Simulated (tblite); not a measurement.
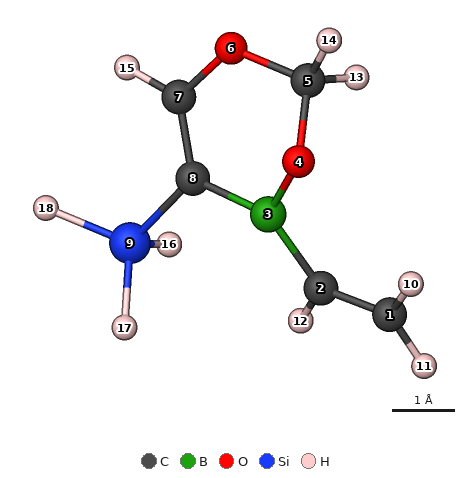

The input geometry (ball-and-stick view, seen at a tilt; atoms are numbered from 1 in the order of the input). Bond lengths as drawn: B–C 1.56 to 1.57 Å, B–O 1.48 Å, C–C 1.34 to 1.35 Å, C–H 1.08 to 1.11 Å, C–O 1.40 to 1.44 Å, C–Si 1.86 Å and H–Si 1.46 to 1.48 Å.

## Geometry relaxation of C5H9BO2Si (part 1 of 3)

- system: C5H9BO2Si, SMILES C=CB1OCOC=C1[SiH3]
- method: GFN2-xTB geometry optimisation, gas phase (tblite 0.8.0)

It belongs to a series of runs on one base structure; here: H on B replaced by vinyl.

Log:
```
step      E/eV     max force
  0    -716.75843    1.831
  1    -716.90887    1.170
  2    -717.02737    0.993
  3    -717.08261    0.740
  4    -717.13336    0.400
  5    -717.15074    0.436
  6    -717.18159    0.455
  7    -717.20126    0.378
  8    -717.21639    0.363
  9    -717.22923    0.404
 10    -717.24855    0.452
 11    -717.27409    0.447
 12    -717.30160    0.400
 13    -717.32421    0.336
 14    -717.34077    0.343
 15    -717.35868    0.352
 16    -717.37951    0.327
 17    -717.39550    0.302
 18    -717.40798    0.341
 19    -717.42395    0.402
 20    -717.44300    0.433
 21    -717.46376    0.357
 22    -717.48062    0.475
 23    -717.49469    0.347
 24    -717.50535    0.340
 25    -717.51628    0.243
 26    -717.52291    0.210
 27    -717.52883    0.207
 28    -717.53340    0.134
 29    -717.53675    0.105
 30    -717.53872    0.102
 31    -717.54052    0.097
 32    -717.54218    0.108
 33    -717.54345    0.091
 34    -717.54438    0.075
 35    -717.54521    0.069
 36    -717.54603    0.073
 37    -717.54663    0.051
 38    -717.54696    0.040
 39    -717.54719    0.039
 40    -717.54750    0.051
 41    -717.54793    0.050
 42    -717.54836    0.047
 43    -717.54874    0.048
 44    -717.54916    0.048
 45    -717.54971    0.067
 46    -717.55036    0.067
 47    -717.55095    0.054
 48    -717.55144    0.058
 49    -717.55194    0.071
 50    -717.55259    0.088
 51    -717.55329    0.084
 52    -717.55391    0.068
 53    -717.55452    0.066
 54    -717.55537    0.072
 55    -717.55661    0.097
 56    -717.55798    0.096
 57    -717.55909    0.075
 58    -717.55997    0.078
 59    -717.56090    0.080
 60    -717.56223    0.084
 61    -717.56373    0.089
 62    -717.56490    0.071
 63    -717.56563    0.055
 64    -717.56606    0.071
 65    -717.56666    0.066
 66    -717.56725    0.064
 67    -717.56808    0.054
 68    -717.56841    0.055
 69    -717.56915    0.052
 70    -717.56987    0.056
 71    -717.57051    0.055
 72    -717.57097    0.050
 73    -717.57136    0.041
 74    -717.57166    0.040
 75    -717.57194    0.044
 76    -717.57223    0.043
 77    -717.57257    0.040
 78    -717.57289    0.039
 79    -717.57315    0.039
 80    -717.57334    0.033
 81    -717.57346    0.021
 82    -717.57354    0.021
 83    -717.57360    0.019
 84    -717.57364    0.015
 85    -717.57366    0.012
 86    -717.57368    0.013
 87    -717.57370    0.014
 88    -717.57372    0.013
 89    -717.57374    0.011
 90    -717.57377    0.015
 91    -717.57380    0.021
 92    -717.57384    0.022
 93    -717.57387    0.013
 94    -717.57389    0.010
```

Trajectory as extended XYZ (Å, eV, eV/Å), 27 of the 95 frames kept, from step=0 to step=94:
```
18
Properties=species:S:1:pos:R:3:forces:R:3 step=0 energy=-716.75843
C     2.9230   -0.0137    0.1884   -0.7650  -0.2180  -0.1040
C     1.7062   -0.5615    0.0186    0.4250   0.5180   0.8490
B     0.3994    0.1875    0.4296   -0.3080   1.1360  -0.2450
O     0.4230    1.6179    0.8278    0.1080  -1.1520  -1.2410
C    -0.3434    2.3475   -0.0875   -0.4720  -0.9700   0.8010
O    -1.7015    1.8691   -0.1378   -0.6940  -0.2490  -0.4790
C    -1.9896    0.4988   -0.1360    1.4200   1.0970   0.3620
C    -1.0221   -0.3927    0.1194    0.6750   0.3450  -0.0220
Si   -1.3392   -2.2169   -0.0103   -0.3220  -0.4280   0.2690
H     3.0249    0.9856    0.6078    0.0460  -0.4110  -0.1530
H     3.8024   -0.5623   -0.0983    0.2650   0.1760  -0.0050
H     1.6389   -1.5682   -0.3879   -0.0220   0.1800   0.0400
H     0.1050    2.3099   -1.1037   -0.1780  -0.2290   0.0730
H    -0.3492    3.4129    0.2144   -0.3510  -0.5100   0.1350
H    -3.0066    0.1821   -0.3350   -0.0110   0.7910  -0.0070
H    -1.0451   -2.6626   -1.3658    0.0470  -0.0990  -0.1930
H    -0.4803   -2.9258    0.9437   -0.0290  -0.0200  -0.0230
H    -2.7545   -2.5012    0.3009    0.1650   0.0410  -0.0570
18
Properties=species:S:1:pos:R:3:forces:R:3 step=4 energy=-717.13336
C     2.9137   -0.0239    0.1855    0.3490   0.1260   0.1490
C     1.7046   -0.5552    0.0862    0.1450  -0.2770   0.0440
B     0.4055    0.2159    0.3955    0.0250  -0.1280   0.0220
O     0.4437    1.5599    0.7391    0.0650   0.0890  -0.1170
C    -0.3902    2.3044   -0.0729    0.0810   0.0620  -0.1600
O    -1.7319    1.8797   -0.1711    0.0400  -0.2460   0.1450
C    -1.9363    0.5312   -0.1174    0.0240   0.1980  -0.0900
C    -0.9853   -0.3821    0.1047   -0.0450  -0.1090  -0.2090
Si   -1.3458   -2.2212   -0.0020    0.0310   0.0340  -0.0660
H     3.0334    0.9610    0.6001    0.0810   0.0990   0.0700
H     3.8164   -0.5406   -0.0997    0.0290   0.0110  -0.0860
H     1.6298   -1.5348   -0.3692   -0.1030  -0.1490   0.1320
H     0.0667    2.2865   -1.0825   -0.2180   0.0190  -0.2950
H    -0.3897    3.3483    0.2440   -0.2010   0.0510   0.3370
H    -2.9638    0.2782   -0.3233   -0.2560   0.1980   0.0550
H    -1.0441   -2.6705   -1.3727   -0.0210  -0.0120   0.0810
H    -0.4819   -2.9317    0.9453   -0.0370  -0.0100  -0.0060
H    -2.7535   -2.4987    0.2988    0.0110   0.0430  -0.0060
18
Properties=species:S:1:pos:R:3:forces:R:3 step=7 energy=-717.20126
C     2.9398   -0.0223    0.2033   -0.1350  -0.1240   0.0360
C     1.7333   -0.5783    0.1240    0.0280   0.1290   0.0340
B     0.4187    0.1966    0.3818   -0.0220   0.2250   0.0230
O     0.4637    1.5546    0.6885    0.0640  -0.1850  -0.1750
C    -0.3974    2.3056   -0.0912    0.0840   0.0130   0.1780
O    -1.7309    1.8718   -0.1617   -0.0160   0.1380   0.1410
C    -1.9298    0.5382   -0.1249   -0.1260  -0.1340  -0.0650
C    -0.9811   -0.3868    0.0662    0.0860   0.0960  -0.0980
Si   -1.3433   -2.2165   -0.0081   -0.1090  -0.1460   0.0560
H     3.0504    0.9694    0.6096    0.0650  -0.0210   0.0470
H     3.8325   -0.5314   -0.1140    0.1480   0.0020  -0.0390
H     1.6148   -1.5474   -0.3407    0.1880  -0.2270   0.1480
H     0.0170    2.2853   -1.1164   -0.0830   0.3140  -0.1940
H    -0.4339    3.3250    0.3023    0.0460   0.0790  -0.0350
H    -2.9748    0.3460   -0.3072   -0.2340  -0.1620   0.0660
H    -1.0465   -2.6771   -1.3655    0.0190  -0.0830  -0.0880
H    -0.4884   -2.9353    0.9450   -0.0460   0.0330  -0.0240
H    -2.7530   -2.4911    0.2973    0.0430   0.0530  -0.0110
18
Properties=species:S:1:pos:R:3:forces:R:3 step=11 energy=-717.27409
C     2.9604   -0.0414    0.2280    0.1410   0.0860  -0.0690
C     1.7536   -0.5970    0.1600   -0.0150  -0.2220   0.0110
B     0.4275    0.1990    0.3571   -0.0080  -0.2840  -0.3060
O     0.5084    1.5414    0.5970   -0.0150   0.3000  -0.2080
C    -0.4007    2.3197   -0.0952   -0.2440   0.1070  -0.2400
O    -1.7378    1.8775   -0.1087   -0.0990  -0.1830   0.0140
C    -1.9537    0.5292   -0.1444    0.0260   0.2270   0.1670
C    -0.9806   -0.3823    0.0014   -0.1230  -0.1690   0.0620
Si   -1.3520   -2.2274   -0.0194    0.1250   0.2040  -0.2260
H     3.0828    0.9579    0.6269   -0.0350  -0.1280  -0.0580
H     3.8692   -0.5174   -0.1280   -0.1910  -0.0320   0.1710
H     1.6579   -1.6012   -0.2580    0.1020   0.1450   0.1700
H    -0.0594    2.3788   -1.1671   -0.0970   0.1350   0.4150
H    -0.4507    3.3229    0.3459    0.1690  -0.0130  -0.0350
H    -3.0277    0.3580   -0.2710    0.4040  -0.1110   0.0480
H    -1.0461   -2.7078   -1.3755   -0.0290  -0.0700   0.0410
H    -0.5045   -2.9326    0.9433    0.0010   0.0070   0.0330
H    -2.7555   -2.4711    0.2960   -0.1120   0.0010   0.0100
18
Properties=species:S:1:pos:R:3:forces:R:3 step=14 energy=-717.34077
C     2.9748   -0.0581    0.2392    0.0000   0.0990   0.0480
C     1.7694   -0.6214    0.2005    0.0610   0.0570  -0.0860
B     0.4348    0.1888    0.2920    0.0630   0.0490  -0.1220
O     0.5432    1.5433    0.4697   -0.2080  -0.1090  -0.1450
C    -0.4345    2.3393   -0.1093    0.0560   0.1060   0.0820
O    -1.7611    1.8768   -0.0618    0.0440   0.0630  -0.0220
C    -1.9604    0.5358   -0.1347    0.2440  -0.1310   0.1670
C    -0.9863   -0.3847   -0.0462    0.0870   0.0400   0.1390
Si   -1.3539   -2.2232   -0.0503   -0.0670  -0.0440   0.0060
H     3.1073    0.9312    0.6339   -0.0890   0.2690  -0.0450
H     3.8862   -0.5134   -0.1162   -0.0500  -0.2990   0.1610
H     1.7182   -1.6391   -0.1591   -0.1160  -0.1600  -0.0410
H    -0.1431    2.4907   -1.1642   -0.0940  -0.0140  -0.2100
H    -0.4413    3.3177    0.3760   -0.0060   0.1080   0.2040
H    -3.0253    0.3486   -0.2304    0.0910  -0.1140   0.0110
H    -1.0481   -2.7494   -1.3871   -0.0330  -0.0420   0.0200
H    -0.5220   -2.9256    0.9427   -0.0670   0.0970  -0.0890
H    -2.7667   -2.4508    0.2937    0.0830   0.0250  -0.0780
18
Properties=species:S:1:pos:R:3:forces:R:3 step=18 energy=-717.40798
C     2.9889   -0.0563    0.2591    0.0280  -0.0770   0.0260
C     1.7911   -0.6351    0.2064   -0.0950   0.0640  -0.1490
B     0.4566    0.1842    0.2029    0.0290   0.0600   0.1280
O     0.5458    1.5374    0.3224    0.2860   0.1840   0.0270
C    -0.4595    2.3797   -0.1209    0.0580  -0.0930  -0.0810
O    -1.7717    1.8809   -0.0206    0.0570  -0.0880   0.0410
C    -1.9325    0.5309   -0.0903   -0.0440  -0.0360  -0.0860
C    -0.9639   -0.3952   -0.0563   -0.0180   0.0150  -0.0160
Si   -1.3653   -2.2227   -0.0821    0.0320   0.0000   0.0100
H     3.1068    0.9581    0.6167   -0.0390  -0.0770  -0.2710
H     3.8861   -0.5754   -0.0511    0.0430   0.0080   0.3180
H     1.7508   -1.6895   -0.0708   -0.0680   0.2180  -0.0300
H    -0.2487    2.6002   -1.1901   -0.1020   0.0660   0.0260
H    -0.4278    3.3260    0.4452   -0.0340  -0.2070   0.0010
H    -2.9887    0.3083   -0.1851   -0.0470   0.0010   0.0990
H    -1.0589   -2.7990   -1.3948   -0.0300   0.0110  -0.0350
H    -0.5501   -2.8991    0.9254    0.0620  -0.0510   0.0560
H    -2.7678   -2.4271    0.2722   -0.1180   0.0030  -0.0650
18
Properties=species:S:1:pos:R:3:forces:R:3 step=22 energy=-717.48062
C     2.9985   -0.0732    0.2822    0.1220   0.0630  -0.0770
C     1.7939   -0.6163    0.1665    0.0380  -0.1320   0.1300
B     0.4830    0.2152    0.1527    0.0080  -0.0340  -0.1990
O     0.6115    1.5688    0.1920   -0.4100   0.1220  -0.2070
C    -0.4625    2.3919   -0.1401    0.0330   0.0390  -0.0170
O    -1.7592    1.8600    0.0214    0.1080  -0.1270   0.0130
C    -1.9117    0.5125   -0.0649   -0.0740  -0.0240   0.0110
C    -0.9322   -0.4004   -0.0539   -0.1000   0.0100  -0.0160
Si   -1.3713   -2.2267   -0.1003    0.0820   0.0620   0.0010
H     3.0904    0.9772    0.5115    0.1490  -0.0550  -0.0990
H     3.9000   -0.6464    0.1207    0.0590   0.1100   0.2060
H     1.7433   -1.6813   -0.0191   -0.1110  -0.0650  -0.0780
H    -0.3660    2.7050   -1.2131    0.1050  -0.0890   0.3930
H    -0.4278    3.2791    0.5121    0.0270   0.0000  -0.1480
H    -2.9657    0.2690   -0.1167   -0.0780   0.0730   0.0370
H    -1.0799   -2.8360   -1.4098   -0.0240   0.1050   0.0820
H    -0.5588   -2.8880    0.9220   -0.0010  -0.0880   0.0300
H    -2.7943   -2.4043    0.2253    0.0670   0.0310  -0.0610
18
Properties=species:S:1:pos:R:3:forces:R:3 step=25 energy=-717.51628
C     3.0153   -0.0835    0.2871   -0.0680  -0.0400   0.0630
C     1.8063   -0.6232    0.1758    0.0270   0.0790  -0.1770
B     0.4982    0.2250    0.0795   -0.0020  -0.0610  -0.0750
O     0.6137    1.5822    0.0645   -0.0280  -0.2290   0.0770
C    -0.4797    2.4028   -0.1486   -0.0320  -0.0350   0.0700
O    -1.7558    1.8430    0.0533   -0.0830   0.1250   0.0050
C    -1.9061    0.5022   -0.0448   -0.0520  -0.0410   0.0080
C    -0.9226   -0.4034   -0.0679    0.0470   0.0060  -0.0500
Si   -1.3661   -2.2223   -0.1134   -0.0100  -0.0870   0.1300
H     3.1092    0.9768    0.4480    0.1350   0.0340  -0.0550
H     3.9210   -0.6674    0.2362    0.0480   0.0510   0.0880
H     1.7401   -1.6952    0.0251   -0.0720   0.0060   0.0430
H    -0.4358    2.7780   -1.1860    0.0320   0.0420  -0.1130
H    -0.4244    3.2557    0.5416    0.0650   0.0700   0.0160
H    -2.9604    0.2628   -0.0659   -0.1210   0.0080   0.0400
H    -1.0930   -2.8523   -1.4114    0.0340   0.0870   0.0030
H    -0.5695   -2.8917    0.9224   -0.0440  -0.0490  -0.0290
H    -2.7992   -2.3831    0.1928    0.1230   0.0340  -0.0410
18
Properties=species:S:1:pos:R:3:forces:R:3 step=29 energy=-717.53675
C     3.0211   -0.0876    0.2953    0.0050   0.0330  -0.0270
C     1.8124   -0.6159    0.1376   -0.0100  -0.0140  -0.0140
B     0.4980    0.2183    0.0390   -0.0450   0.0090  -0.0630
O     0.6041    1.5694    0.0407    0.0230   0.0730   0.0420
C    -0.4867    2.4016   -0.1454   -0.0040   0.0210  -0.0280
O    -1.7636    1.8426    0.0631   -0.0230  -0.0070  -0.0390
C    -1.9154    0.4947   -0.0348    0.0040   0.0960   0.0420
C    -0.9258   -0.4064   -0.0742   -0.0790   0.0020  -0.0230
Si   -1.3574   -2.2275   -0.1010    0.0220   0.0220  -0.0690
H     3.1391    0.9793    0.3963    0.0020   0.0050   0.0070
H     3.9316   -0.6672    0.3218   -0.0340  -0.0540   0.0260
H     1.7157   -1.6909    0.0329    0.0840  -0.0240   0.0300
H    -0.4456    2.7994   -1.1794   -0.0250  -0.0570  -0.0280
H    -0.4077    3.2545    0.5473   -0.0010  -0.0610   0.0340
H    -2.9756    0.2579   -0.0378    0.0660   0.0230   0.0440
H    -1.0918   -2.8334   -1.4088    0.0800   0.0210  -0.0370
H    -0.5742   -2.9118    0.9256    0.0160  -0.0720   0.0520
H    -2.7870   -2.3708    0.1701   -0.0840  -0.0160   0.0520
18
Properties=species:S:1:pos:R:3:forces:R:3 step=33 energy=-717.54345
C     3.0234   -0.0878    0.2959   -0.0470  -0.0020  -0.0090
C     1.8148   -0.6146    0.1240   -0.0130   0.0180   0.0090
B     0.4965    0.2189    0.0045    0.0340   0.0100   0.0210
O     0.6021    1.5725    0.0179    0.0000  -0.0350  -0.0120
C    -0.4913    2.4053   -0.1498    0.0120  -0.0070   0.0010
O    -1.7686    1.8477    0.0633    0.0310  -0.0050   0.0020
C    -1.9146    0.5024   -0.0212   -0.0150  -0.0560  -0.0310
C    -0.9306   -0.4040   -0.0843    0.0380   0.0020  -0.0150
Si   -1.3557   -2.2291   -0.1062   -0.0290   0.0010   0.0280
H     3.1514    0.9795    0.3758   -0.0110   0.0110  -0.0080
H     3.9250   -0.6781    0.3642   -0.0260  -0.0310   0.0060
H     1.7270   -1.6941    0.0532    0.0300   0.0170   0.0010
H    -0.4674    2.8094   -1.1814    0.0180   0.0010   0.0020
H    -0.4019    3.2403    0.5616   -0.0070   0.0260  -0.0210
H    -2.9701    0.2599   -0.0108   -0.0590   0.0140   0.0680
H    -1.0761   -2.8284   -1.4167    0.0530   0.0300   0.0130
H    -0.5799   -2.9268    0.9298   -0.0580   0.0220  -0.0630
H    -2.7930   -2.3666    0.1683    0.0480  -0.0170   0.0080
18
Properties=species:S:1:pos:R:3:forces:R:3 step=36 energy=-717.54603
C     3.0207   -0.0869    0.2942    0.0310   0.0160   0.0260
C     1.8131   -0.6131    0.1194    0.0070  -0.0100   0.0190
B     0.4969    0.2195   -0.0045   -0.0400  -0.0300   0.0070
O     0.6012    1.5713    0.0151    0.0600  -0.0010  -0.0090
C    -0.4902    2.4048   -0.1513   -0.0260  -0.0130  -0.0010
O    -1.7670    1.8478    0.0622   -0.0350  -0.0480   0.0100
C    -1.9184    0.5007   -0.0212    0.0080   0.0170   0.0170
C    -0.9316   -0.4028   -0.0913   -0.0300  -0.0290   0.0040
Si   -1.3573   -2.2286   -0.1059    0.0210   0.0390  -0.0580
H     3.1559    0.9801    0.3684   -0.0230   0.0040  -0.0130
H     3.9170   -0.6840    0.3784   -0.0210  -0.0070  -0.0110
H     1.7362   -1.6936    0.0587   -0.0300   0.0030  -0.0100
H    -0.4683    2.8085   -1.1823    0.0270   0.0160  -0.0150
H    -0.4006    3.2388    0.5613   -0.0040   0.0290  -0.0250
H    -2.9777    0.2642    0.0089    0.0490   0.0100   0.0370
H    -1.0596   -2.8187   -1.4177    0.0220   0.0220   0.0250
H    -0.5888   -2.9331    0.9249   -0.0080   0.0010  -0.0020
H    -2.7903   -2.3688    0.1712   -0.0080  -0.0200  -0.0020
18
Properties=species:S:1:pos:R:3:forces:R:3 step=40 energy=-717.54750
C     3.0192   -0.0850    0.2963   -0.0290  -0.0200   0.0000
C     1.8120   -0.6125    0.1200   -0.0090  -0.0050   0.0070
B     0.4943    0.2174   -0.0067    0.0260   0.0190   0.0070
O     0.6033    1.5701    0.0147   -0.0280  -0.0090   0.0010
C    -0.4901    2.4031   -0.1529    0.0170   0.0130  -0.0150
O    -1.7676    1.8462    0.0618    0.0290   0.0410   0.0080
C    -1.9177    0.5012   -0.0166   -0.0020  -0.0050   0.0190
C    -0.9335   -0.4035   -0.0923    0.0190   0.0170   0.0020
Si   -1.3572   -2.2257   -0.1110   -0.0130  -0.0310   0.0290
H     3.1530    0.9826    0.3634   -0.0030  -0.0100   0.0050
H     3.9100   -0.6887    0.3827    0.0210   0.0220  -0.0060
H     1.7350   -1.6927    0.0579   -0.0210  -0.0050   0.0060
H    -0.4633    2.8069   -1.1842   -0.0060  -0.0060  -0.0140
H    -0.4013    3.2415    0.5552   -0.0020   0.0010  -0.0110
H    -2.9748    0.2658    0.0249   -0.0240  -0.0140   0.0260
H    -1.0461   -2.8107   -1.4178    0.0160  -0.0030  -0.0360
H    -0.5947   -2.9350    0.9213    0.0020   0.0060   0.0010
H    -2.7895   -2.3743    0.1714    0.0060  -0.0090  -0.0270
18
Properties=species:S:1:pos:R:3:forces:R:3 step=43 energy=-717.54874
C     3.0157   -0.0866    0.3004   -0.0090  -0.0150  -0.0340
C     1.8090   -0.6151    0.1237   -0.0150   0.0000  -0.0110
B     0.4936    0.2168   -0.0082   -0.0020   0.0170   0.0010
O     0.6031    1.5691    0.0131    0.0050   0.0140   0.0070
C    -0.4877    2.4035   -0.1582   -0.0140   0.0160   0.0010
O    -1.7651    1.8502    0.0649    0.0010  -0.0180  -0.0050
C    -1.9177    0.5040   -0.0061   -0.0030  -0.0180  -0.0060
C    -0.9352   -0.4021   -0.0936    0.0070  -0.0120   0.0210
Si   -1.3571   -2.2272   -0.1148    0.0120   0.0050   0.0030
H     3.1495    0.9820    0.3590   -0.0140  -0.0270   0.0230
H     3.9090   -0.6872    0.3850    0.0090   0.0140   0.0030
H     1.7270   -1.6950    0.0594    0.0050   0.0040   0.0250
H    -0.4593    2.8058   -1.1900   -0.0260  -0.0330  -0.0240
H    -0.4024    3.2452    0.5452    0.0390   0.0210   0.0120
H    -2.9740    0.2652    0.0481   -0.0070   0.0200   0.0200
H    -1.0288   -2.8028   -1.4249   -0.0100   0.0080   0.0140
H    -0.5985   -2.9372    0.9207    0.0010   0.0090  -0.0070
H    -2.7898   -2.3824    0.1648    0.0190  -0.0050  -0.0430
18
Properties=species:S:1:pos:R:3:forces:R:3 step=47 energy=-717.55095
C     3.0086   -0.0933    0.2981    0.0320   0.0230   0.0140
C     1.8007   -0.6192    0.1262    0.0190  -0.0060  -0.0110
B     0.4919    0.2211   -0.0103   -0.0070  -0.0230   0.0030
O     0.6040    1.5730    0.0113    0.0140   0.0040  -0.0060
C    -0.4865    2.4077   -0.1666    0.0040  -0.0370   0.0080
O    -1.7609    1.8525    0.0698   -0.0230  -0.0020   0.0300
C    -1.9165    0.5046    0.0116   -0.0030   0.0300   0.0060
C    -0.9355   -0.4017   -0.0876   -0.0170   0.0200   0.0050
Si   -1.3522   -2.2278   -0.1212    0.0250   0.0280  -0.0140
H     3.1375    0.9749    0.3576   -0.0050   0.0240   0.0040
H     3.9090   -0.6826    0.3906   -0.0340  -0.0330  -0.0130
H     1.7124   -1.6985    0.0691    0.0070  -0.0100   0.0130
H    -0.4628    2.7931   -1.2062   -0.0290  -0.0190   0.0300
H    -0.3930    3.2564    0.5302    0.0000  -0.0130  -0.0520
H    -2.9727    0.2698    0.0926    0.0160   0.0180  -0.0090
H    -1.0041   -2.7878   -1.4330   -0.0090   0.0020   0.0170
H    -0.6029   -2.9380    0.9186    0.0170  -0.0120   0.0120
H    -2.7857   -2.3977    0.1375   -0.0040   0.0050  -0.0360
```

Cost: the GFN2-xTB geometry optimisation behind this (18 atoms in its input) took 1.2 s (wall time) on one thread of Arm Neoverse N1, with a peak memory of 0.18 GiB. The host was shared with other jobs, which can slow a run.
